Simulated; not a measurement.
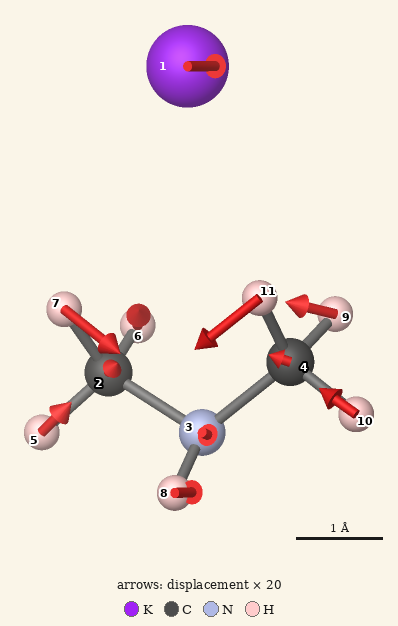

A relaxation of C₂H₇KN (charge +1). The starting structure is drawn; red arrows show the displacements, magnified 20 times. The two geometries are superimposed by the best rigid fit.

Style: ball-and-stick. Shown at a tilt.

All numbers below come from RKS PBE0-D4/def2-TZVP. Settings: force threshold 0.005 eV/Å; at most 200 steps.

**What did the optimiser do to the structure, and how much energy did it gain?**

The largest moves after the best rigid fit, 0.050 Å, are those of H7 and H11. By element the largest moves are H 0.050 Å, K 0.047 Å, N 0.017 Å, C 0.014 Å. Some distances before and after: K1–H6 3.385 → 3.351 Å, C2–H7 1.136 → 1.113 Å, C2–H6 1.116 → 1.099 Å, C2–H5 1.107 → 1.090 Å. The energy falls by 4.30 kJ/mol in 7 geometry steps. Largest force component: 0.57 eV/Å at the start, 0.0046 eV/Å at the end.

Limits of the set-up: the start holds two separate molecules, 3.2 Å apart at their closest, whose relative position is a soft coordinate.

The PBE0-D4/def2-TZVP relaxation behind this (11 atoms in its input) took 24 s of wall time on 4 threads of Arm Neoverse V1. The command was `dft run in.yaml --threads 4 --pin off --events-out ev --progress --plain --max-ram 9574MiB`. The host was shared with other jobs. The program was a development build.
